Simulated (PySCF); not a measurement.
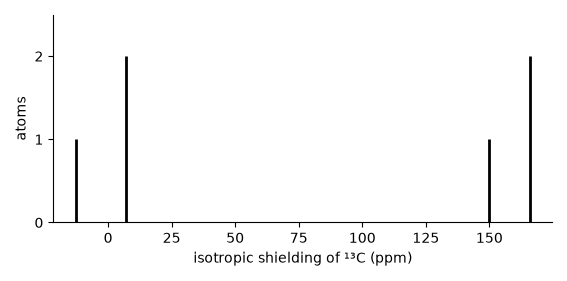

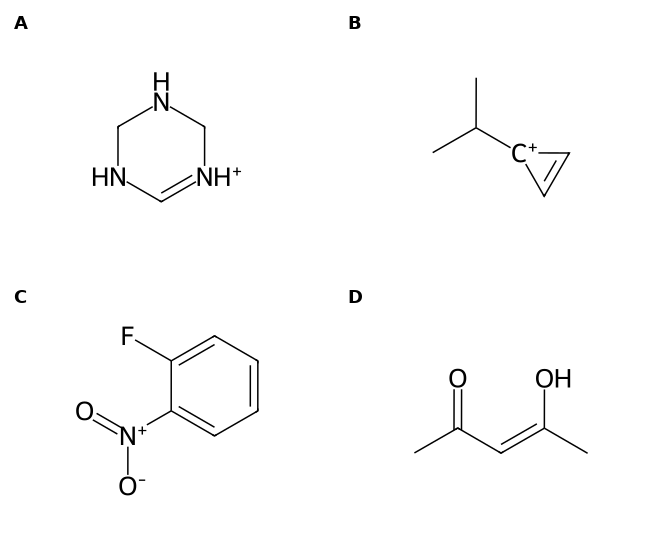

The sticks are computed shieldings of one of the molecules, for one fixed geometry (PBE0-D3(BJ)/def2-SVP) without averaging over rotations. Low shielding means a high chemical shift. Method: GIAO PBE0/pcSseg-1 NMR shielding, non-relativistic, IEF-PCM chloroform (PySCF 2.14.0).

Match the spectrum to a structure.

Answer. B, `CC(C)[c+]1cc1`. Its 6 C atoms give lines at −12.7, 7.1 (2 atoms), 149.9, 165.8 (2 atoms) ppm.

Timing: 4 timed runs behind this (PBE0/pcSseg-1 NMR shielding; inputs of 14 to 15 atoms) took 13 to 23 s of wall time each, on one thread of Arm Neoverse V1 or Arm Neoverse V2. The hosts were shared with other jobs, which can slow a run.
